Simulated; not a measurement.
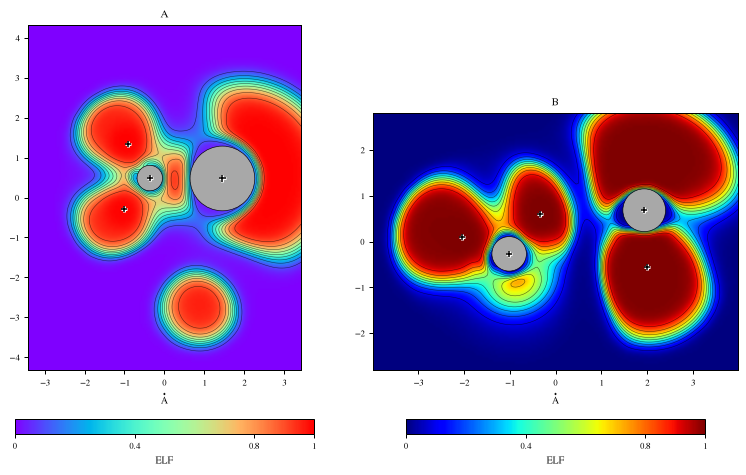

The ELF of 2 systems, each on a plane through atoms (crosses mark nuclei in the plane; grey discs cover the cores).

These are results of RKS B3LYP-D4/def2-SVP, not measurements.

System 1: BH···CH$_{4}$, the plane of atoms H2, C3 and H6. 

```xyz
7

B    -1.1548    0.0340    0.2699
H     1.0304    0.1872    0.8901
C     1.9462    0.0514    0.2834
H     2.0070   -0.9863   -0.0731
H     1.9322    0.7383   -0.5749
H     2.8123    0.2758    0.9227
H    -0.8224   -0.3006   -0.8831
```

System 2: AlH$_{2}$N···NH$_{3}$, the plane of atoms Al1, N6 and H7. 

```yaml
atoms:
  - { symbol: Al, position_ang: [-1.1041, 0.1332, 1.0179] }
  - { symbol: H, position_ang: [1.9965, -0.2890, 1.1440] }
  - { symbol: N, position_ang: [2.0332, 0.0453, 0.1814] }
  - { symbol: H, position_ang: [1.3240, -0.4537, -0.3563] }
  - { symbol: H, position_ang: [1.8043, 1.0394, 0.1826] }
  - { symbol: N, position_ang: [-1.1846, -0.1300, -0.7800] }
  - { symbol: H, position_ang: [-1.9328, -0.6589, -1.2334] }
  - { symbol: H, position_ang: [-0.6287, 0.3137, -1.5121] }
```

**Which map belongs to which system?**

Panel A is system 2, AlH$_{2}$N···NH$_{3}$: the plane holds Al, N and H. Al–N (1.82 Å): the ELF peaks at about 0.90 in the valence shell of N, 0.6 Å from its nucleus, and is about 0.60 at the midpoint. Panel B is system 1, BH···CH$_{4}$: the plane holds B, H and C. B1···H2 (2.28 Å): the ELF climbs to about 1 towards the hydrogen, whose own shell it is.

Time and hardware: of two timed runs behind this (B3LYP-D4/def2-SVP relaxation; inputs of 7 to 8 atoms), the shorter took 9.4 s of wall time and the longer 35 s, on one thread of Arm Neoverse V2. Launch command: `dft run input.yaml --threads 1 --pin off --max-ram 2048MiB --backend cpu --events-out ev --progress --plain --runs-dir out`. The hosts were shared with other jobs. The program was a development build.
